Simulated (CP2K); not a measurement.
# Inner-shell spectrum of vinylallene, part 2 of 3

Aim: the absorption lines of gas-phase vinylallene (C K edge), atom by atom, and how they depend on functional, basis and the core-level correction.

CP2K 2026.2; core excitations of vinylallene by linear-response TDDFT with core-valence separation.

So far. Step 2 (Relaxing the start structure): The optimisation converged. Bond lengths (Å): C1–C2 1.308, C2–C3 1.321, C3–C4 1.458, C4–C5 1.345, C–H 1.089 to 1.095.

## (4) GW2X correction, C K edge

Level of this step: core excitations by linear-response TDDFT with core-valence separation, all-electron GAPW, PBEh(45%), GW2X correction of the core level (CP2K).

Changed: GW2X switched on. The orbitals of the earlier run with this functional and basis are copied in, so most of the SCF is skipped.

The input, run.inp:

```
&GLOBAL
  PROJECT mol
  RUN_TYPE ENERGY
  PRINT_LEVEL LOW
  PREFERRED_DIAG_LIBRARY SCALAPACK
&END GLOBAL
&FORCE_EVAL
  &DFT
    BASIS_SET_FILE_NAME EMSL_BASIS_SETS
    POTENTIAL_FILE_NAME POTENTIAL
    AUTO_BASIS RI_XAS MEDIUM
    CHARGE 0
    &MGRID
      CUTOFF 300
      REL_CUTOFF 50
      NGRIDS 5
    &END MGRID
    &QS
      METHOD GAPW
    &END QS
    &POISSON
      PERIODIC NONE
      PSOLVER WAVELET
    &END POISSON
    &SCF
      SCF_GUESS RESTART
      EPS_SCF 1.0E-07
      MAX_SCF 60
    &END SCF
    &XC
      &XC_FUNCTIONAL
        &HYB_GGA_XC_PBEH
          _BETA 0.45
        &END HYB_GGA_XC_PBEH
      &END XC_FUNCTIONAL
      &HF
        FRACTION 0.45
        &MEMORY
          MAX_MEMORY 4800
        &END MEMORY
      &END HF
    &END XC
    &XAS_TDP
      &DONOR_STATES
        DEFINE_EXCITED BY_INDEX
        ATOM_LIST 1 2 3 4 5
        STATE_TYPES 1s 1s 1s 1s 1s
        N_SEARCH 5
        LOCALIZE
      &END DONOR_STATES
      TAMM_DANCOFF T
      N_EXCITED 30
      GRID C 150 200
      &KERNEL
        RI_REGION 3
        &XC_FUNCTIONAL
          &HYB_GGA_XC_PBEH
            _BETA 0.45
          &END HYB_GGA_XC_PBEH
        &END XC_FUNCTIONAL
        &EXACT_EXCHANGE
          FRACTION 0.45
        &END EXACT_EXCHANGE
      &END KERNEL
      &GW2X
      &END GW2X
    &END XAS_TDP
    &LOCALIZE
    &END LOCALIZE
  &END DFT
  &SUBSYS
    &CELL
      ABC 14 14 14
      PERIODIC NONE
    &END CELL
    &TOPOLOGY
      &CENTER_COORDINATES
      &END CENTER_COORDINATES
    &END TOPOLOGY
    &COORD
      C     1.972395    1.475225    0.798561
      C     0.940650    0.682570    0.663763
      C    -0.103350   -0.115713    0.527544
      C    -0.691648   -0.493116   -0.751996
      C    -1.758685   -1.302503   -0.878393
      H     2.993096    1.084690    0.815894
      H     1.851452    2.556719    0.899436
      H    -0.566837   -0.523582    1.432353
      H    -0.217789   -0.077941   -1.644444
      H    -2.254753   -1.731247   -0.006029
      H    -2.164531   -1.555103   -1.856690
    &END COORD
    &KIND C
      BASIS_SET aug-cc-pVDZ
      POTENTIAL ALL
    &END KIND
    &KIND H
      BASIS_SET aug-cc-pVDZ
      POTENTIAL ALL
    &END KIND
  &END SUBSYS
&END FORCE_EVAL
```

Run with:

```
$ OMP_NUM_THREADS=2 cp2k.psmp -i run.inp -o run.out
```

Numbers of over 12 decimals in the logs are rounded to 6 here.

The log of the run:

```text
 [... SCF ...]
 Total energy:                                              -193.854537
 [...]
  # Start of calculations for donor state of type 1s for atom   3 of kind C
    The following localized MO(s) have been associated with the donor state(s)
    based on the overlap with the components of a minimal STO basis:
                                             Spin   MO index     overlap(sum)
                                                1          2          0.97813
    The next best overlap for spin 1 is 0.00000 for MO with index    1
    Mulliken population analysis retricted to the associated MO(s) yields:
                                                  Spin  MO index     charge
                                                     1         2      0.976
    - GW2X correction for donor MO with spin  1 and MO index    2:
                             iteration                convergence (eV)
                                     1                       11.220356
                                     2                        1.936993
                                     3                        0.023636
                                     4                        0.000003
      Final GW2X shift for this donor MO (eV):   5.919425
    Calculations done:
    First singlet XAS excitation energy (eV):                287.642499
    Ionization potentials for XPS (GW2X):                    292.330647
  # Start of calculations for donor state of type 1s for atom   4 of kind C
    The following localized MO(s) have been associated with the donor state(s)
    based on the overlap with the components of a minimal STO basis:
                                             Spin   MO index     overlap(sum)
                                                1          3          0.98427
    The next best overlap for spin 1 is 0.00000 for MO with index    1
    Mulliken population analysis retricted to the associated MO(s) yields:
                                                  Spin  MO index     charge
                                                     1         3      0.983
    - GW2X correction for donor MO with spin  1 and MO index    3:
                             iteration                convergence (eV)
[...]
Final GW2X shift for this donor MO (eV):   5.941839
    Calculations done:
    First singlet XAS excitation energy (eV):                287.184186
    Ionization potentials for XPS (GW2X):                    292.284045
  # Computing the RI 3-center Exchange integrals for batch    2(/   3) of 1 atoms of kind: C
  # Start of calculations for donor state of type 1s for atom   5 of kind C
    The following localized MO(s) have been associated with the donor state(s)
    based on the overlap with the components of a minimal STO basis:
                                             Spin   MO index     overlap(sum)
[...]
The next best overlap for spin 1 is 0.00000 for MO with index    1
    Mulliken population analysis retricted to the associated MO(s) yields:
                                                  Spin  MO index     charge
[...]
- GW2X correction for donor MO with spin  1 and MO index    5:
                             iteration                convergence (eV)
[...]
Final GW2X shift for this donor MO (eV):   5.888071
    Calculations done:
    First singlet XAS excitation energy (eV):                286.609739
    Ionization potentials for XPS (GW2X):                    291.803216
  # Computing the RI 3-center Exchange integrals for batch    3(/   3) of 2 atoms of kind: C
  # Start of calculations for donor state of type 1s for atom   1 of kind C
    The following localized MO(s) have been associated with the donor state(s)
    based on the overlap with the components of a minimal STO basis:
                                             Spin   MO index     overlap(sum)
[...]
The next best overlap for spin 1 is 0.00000 for MO with index    1
    Mulliken population analysis retricted to the associated MO(s) yields:
                                                  Spin  MO index     charge
[...]
- GW2X correction for donor MO with spin  1 and MO index    4:
                             iteration                convergence (eV)
[...]
Final GW2X shift for this donor MO (eV):   6.057432
    Calculations done:
    First singlet XAS excitation energy (eV):                287.678775
    Ionization potentials for XPS (GW2X):                    292.324117
  # Start of calculations for donor state of type 1s for atom   2 of kind C
    The following localized MO(s) have been associated with the donor state(s)
    based on the overlap with the components of a minimal STO basis:
                                             Spin   MO index     overlap(sum)
                                                1          1          0.98518
    The next best overlap for spin 1 is 0.00000 for MO with index    1
    Mulliken population analysis retricted to the associated MO(s) yields:
                                                  Spin  MO index     charge
                                                     1         1      0.984
    - GW2X correction for donor MO with spin  1 and MO index    1:
                             iteration                convergence (eV)
[...]
3                        0.055162
                                     4                        0.000020
      Final GW2X shift for this donor MO (eV):   5.560254
    Calculations done:
    First singlet XAS excitation energy (eV):                286.997628
    Ionization potentials for XPS (GW2X):                    292.308668
  !===========================================================================!
  !     End of TDDFPT driven X-rays absorption spectroscopy calculations      !
  !===========================================================================!
 ENERGY| Total FORCE_EVAL ( QS ) energy [hartree]           -192.758478
```

Run time: 31 s. Hardware: 2 threads of Arm Neoverse V1, shared host; peak memory 2 GiB.

The closing ENERGY line (-192.758 Ha) differs from the SCF total energy (-193.855 Ha); it is printed after the GW2X step and isn't used here.

Against PBEh(45%) in aug-cc-pVDZ, the leading lines move by +6.06 eV (C1, to 287.68), +5.56 eV (C2, to 287.00), +5.92 eV (C3, to 287.64), +5.94 eV (C4, to 287.18) and +5.89 eV (C5, to 286.61).

| atom | GW2X shift (eV) | core ionisation energy (eV) | leading line (eV) | term value (eV) |
| --- | --- | --- | --- | --- |
| C1 | 6.06 | 292.32 | 287.68 | 4.64 |
| C2 | 5.56 | 292.31 | 287.00 | 5.31 |
| C3 | 5.92 | 292.33 | 287.64 | 4.69 |
| C4 | 5.94 | 292.28 | 287.18 | 5.10 |
| C5 | 5.89 | 291.80 | 286.61 | 5.19 |

## (5) Another functional, C K edge

Changed: functional from PBEh(45%) to PBE.

The input, run.inp:

```
&GLOBAL
  PROJECT mol
  RUN_TYPE ENERGY
  PRINT_LEVEL LOW
  PREFERRED_DIAG_LIBRARY SCALAPACK
&END GLOBAL
&FORCE_EVAL
  &DFT
    BASIS_SET_FILE_NAME EMSL_BASIS_SETS
    POTENTIAL_FILE_NAME POTENTIAL
    AUTO_BASIS RI_XAS MEDIUM
    CHARGE 0
    &MGRID
      CUTOFF 300
      REL_CUTOFF 50
      NGRIDS 5
    &END MGRID
    &QS
      METHOD GAPW
    &END QS
    &POISSON
      PERIODIC NONE
      PSOLVER WAVELET
    &END POISSON
    &SCF
      SCF_GUESS ATOMIC
      EPS_SCF 1.0E-07
      MAX_SCF 60
    &END SCF
    &XC
      &XC_FUNCTIONAL
        &PBE
        &END PBE
      &END XC_FUNCTIONAL
    &END XC
    &XAS_TDP
      &DONOR_STATES
        DEFINE_EXCITED BY_INDEX
        ATOM_LIST 1 2 3 4 5
        STATE_TYPES 1s 1s 1s 1s 1s
        N_SEARCH 5
        LOCALIZE
      &END DONOR_STATES
      TAMM_DANCOFF T
      N_EXCITED 30
      GRID C 150 200
      &KERNEL
        RI_REGION 3
        &XC_FUNCTIONAL
          &PBE
          &END PBE
        &END XC_FUNCTIONAL
      &END KERNEL
    &END XAS_TDP
    &LOCALIZE
    &END LOCALIZE
  &END DFT
  &SUBSYS
    &CELL
      ABC 14 14 14
      PERIODIC NONE
    &END CELL
    &TOPOLOGY
      &CENTER_COORDINATES
      &END CENTER_COORDINATES
    &END TOPOLOGY
    &COORD
      C     1.972395    1.475225    0.798561
      C     0.940650    0.682570    0.663763
      C    -0.103350   -0.115713    0.527544
      C    -0.691648   -0.493116   -0.751996
      C    -1.758685   -1.302503   -0.878393
      H     2.993096    1.084690    0.815894
      H     1.851452    2.556719    0.899436
      H    -0.566837   -0.523582    1.432353
      H    -0.217789   -0.077941   -1.644444
      H    -2.254753   -1.731247   -0.006029
      H    -2.164531   -1.555103   -1.856690
    &END COORD
    &KIND C
      BASIS_SET aug-cc-pVDZ
      POTENTIAL ALL
    &END KIND
    &KIND H
      BASIS_SET aug-cc-pVDZ
      POTENTIAL ALL
    &END KIND
  &END SUBSYS
&END FORCE_EVAL
```

The log of the run:

```text
 [... SCF ...]
 Total energy:                                              -193.815028
 [...]
  # Start of calculations for donor state of type 1s for atom   3 of kind C
    The following localized MO(s) have been associated with the donor state(s)
    based on the overlap with the components of a minimal STO basis:
                                             Spin   MO index     overlap(sum)
                                                1          2          0.96739
[...]
Mulliken population analysis retricted to the associated MO(s) yields:
                                                  Spin  MO index     charge
                                                     1         1      0.975
    Calculations done:
    First singlet XAS excitation energy (eV):                264.179556
  !===========================================================================!
  !     End of TDDFPT driven X-rays absorption spectroscopy calculations      !
  !===========================================================================!
 ENERGY| Total FORCE_EVAL ( QS ) energy [hartree]           -193.815028
```

Elapsed: 65 s, on 2 threads; peak memory 1.4 GiB; 1.9 min of CPU time.

Against PBEh(45%) in aug-cc-pVDZ, the leading lines move by -12.79 eV (C1, to 268.83), -13.05 eV (C2, to 268.39), -13.62 eV (C3, to 268.10), -13.19 eV (C4, to 268.05) and -13.04 eV (C5, to 267.68); the strength of C1's goes from 0.0472 to 0.0200. The next line of C1 over the strength cut lies 1.03 eV higher, against 1.53.

## (6) Another basis, C K edge

Changed: basis from aug-cc-pVDZ to pc-2.

The input, run.inp:

```
&GLOBAL
  PROJECT mol
  RUN_TYPE ENERGY
  PRINT_LEVEL LOW
  PREFERRED_DIAG_LIBRARY SCALAPACK
&END GLOBAL
&FORCE_EVAL
  &DFT
    BASIS_SET_FILE_NAME EMSL_BASIS_SETS
    POTENTIAL_FILE_NAME POTENTIAL
    AUTO_BASIS RI_XAS MEDIUM
    CHARGE 0
    &MGRID
      CUTOFF 300
      REL_CUTOFF 50
      NGRIDS 5
    &END MGRID
    &QS
      METHOD GAPW
    &END QS
    &POISSON
      PERIODIC NONE
      PSOLVER WAVELET
    &END POISSON
    &SCF
      SCF_GUESS ATOMIC
      EPS_SCF 1.0E-07
      MAX_SCF 60
    &END SCF
    &XC
      &XC_FUNCTIONAL
        &HYB_GGA_XC_PBEH
          _BETA 0.45
        &END HYB_GGA_XC_PBEH
      &END XC_FUNCTIONAL
      &HF
        FRACTION 0.45
        &MEMORY
          MAX_MEMORY 4800
        &END MEMORY
      &END HF
    &END XC
    &XAS_TDP
      &DONOR_STATES
        DEFINE_EXCITED BY_INDEX
        ATOM_LIST 1 2 3 4 5
        STATE_TYPES 1s 1s 1s 1s 1s
        N_SEARCH 5
        LOCALIZE
      &END DONOR_STATES
      TAMM_DANCOFF T
      N_EXCITED 30
      GRID C 150 200
      &KERNEL
        RI_REGION 3
        &XC_FUNCTIONAL
          &HYB_GGA_XC_PBEH
            _BETA 0.45
          &END HYB_GGA_XC_PBEH
        &END XC_FUNCTIONAL
        &EXACT_EXCHANGE
          FRACTION 0.45
        &END EXACT_EXCHANGE
      &END KERNEL
    &END XAS_TDP
    &LOCALIZE
    &END LOCALIZE
  &END DFT
  &SUBSYS
    &CELL
      ABC 14 14 14
      PERIODIC NONE
    &END CELL
    &TOPOLOGY
      &CENTER_COORDINATES
      &END CENTER_COORDINATES
    &END TOPOLOGY
    &COORD
      C     1.972395    1.475225    0.798561
      C     0.940650    0.682570    0.663763
      C    -0.103350   -0.115713    0.527544
      C    -0.691648   -0.493116   -0.751996
      C    -1.758685   -1.302503   -0.878393
      H     2.993096    1.084690    0.815894
      H     1.851452    2.556719    0.899436
      H    -0.566837   -0.523582    1.432353
      H    -0.217789   -0.077941   -1.644444
      H    -2.254753   -1.731247   -0.006029
      H    -2.164531   -1.555103   -1.856690
    &END COORD
    &KIND C
      BASIS_SET pc-2
      POTENTIAL ALL
    &END KIND
    &KIND H
      BASIS_SET pc-2
      POTENTIAL ALL
    &END KIND
  &END SUBSYS
&END FORCE_EVAL
```

The log of the run:

```text
 [... SCF ...]
 Total energy:                                              -193.902949
 [...]
  # Start of calculations for donor state of type 1s for atom   3 of kind C
    The following localized MO(s) have been associated with the donor state(s)
    based on the overlap with the components of a minimal STO basis:
                                             Spin   MO index     overlap(sum)
                                                1          2          0.99870
[...]
Mulliken population analysis retricted to the associated MO(s) yields:
                                                  Spin  MO index     charge
                                                     1         1      0.999
    Calculations done:
    First singlet XAS excitation energy (eV):                281.087617
  !===========================================================================!
  !     End of TDDFPT driven X-rays absorption spectroscopy calculations      !
  !===========================================================================!
 ENERGY| Total FORCE_EVAL ( QS ) energy [hartree]           -193.902949
```

Run time: 92 s. Hardware: 2 threads; peak memory 2.7 GiB; 2.8 min of CPU time.

Against PBEh(45%) in aug-cc-pVDZ, the leading lines move by -0.36 eV (C1, to 281.26), -0.35 eV (C2, to 281.09), -0.32 eV (C3, to 281.40), -0.33 eV (C4, to 280.91) and -0.32 eV (C5, to 280.40); the strength of C1's goes from 0.0472 to 0.0496.

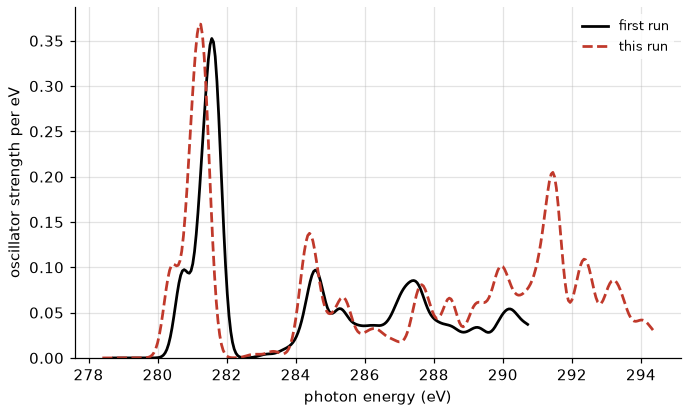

This run beside the first.

(Part 2 of 3 ends here.)

[Banner, clock and machine lines of the logs are left out without a mark of their own.]

[Logs are printed without paths, hosts, clocks, repeated set-up lines and the standing remarks that a program may print on its own settings, such as how far it seeks lower states.]

[Hosts, paths, dates, database ids (printed as entryN), source tags and the programs' standing remarks are cut or masked in the printed files.]
